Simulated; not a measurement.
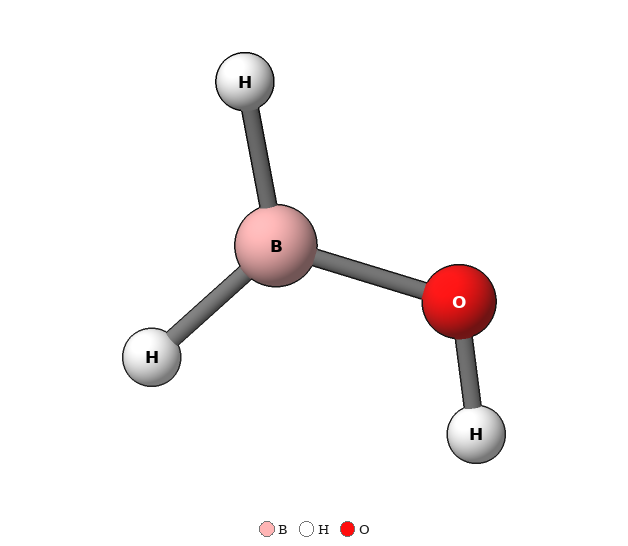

A ball-and-stick model of a molecule.

The geometry was computed by an optimisation with PBE0-D4/def2-TZVP.

Q: What is the molecular formula?

A: BH3O, 5 atoms: 1 boron, 3 hydrogen and 1 oxygen.

Q: How many sets of symmetry-equivalent atoms are there?

A: 5: 1 B, 1 H, 1 H, 1 O, 1 H.

Q: Which point group does it belong to?

A: Cs.

Q: How many bonds of each kind are drawn?

A: 2 B–H, 1 B–O, 1 O–H. Sticks follow a distance rule.

Run time: the PBE0-D4/def2-TZVP relaxation behind this (5 atoms in its input) took 3.7 s of wall time on 2 threads of AMD EPYC 7R43. The host was shared with other jobs. The program was a development build.
